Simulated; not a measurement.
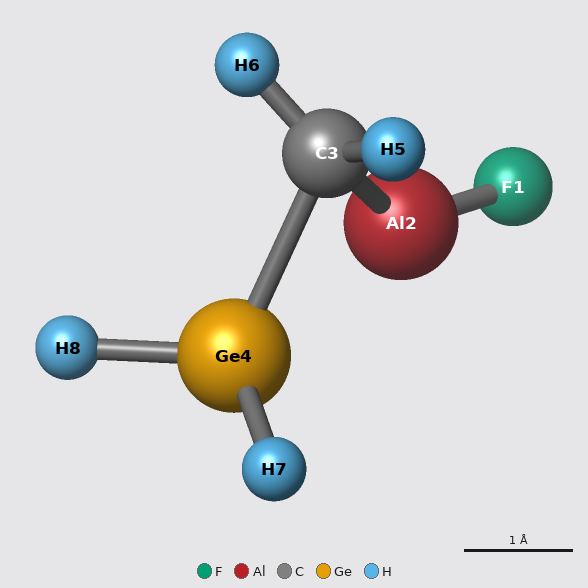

The view is orthographic, and the bar gives the scale. The computed structure is the end point of a PBE-D4/def2-SVP optimisation. No frequency run is at hand to confirm it as a minimum.

Write Cartesian coordinates in Å in the frame of the picture: x to the right, y up, z towards the viewer, origin at the mean of the atomic positions.

```xyz
8
CH4AlFGe
F    1.92   0.53  -2.46
Al   0.87   0.20  -1.20
C    0.18   0.84   0.49
Ge  -0.68  -1.04   0.09
H    0.80   0.88   1.41
H   -0.56   1.66   0.52
H   -0.31  -2.10   1.17
H   -2.23  -0.97  -0.02
```

Cost: the calculation behind this (8 atoms in its input) took 9.5 s on 2 threads of Intel Xeon Platinum 8581C. The host was shared with other jobs. The program was a development build.
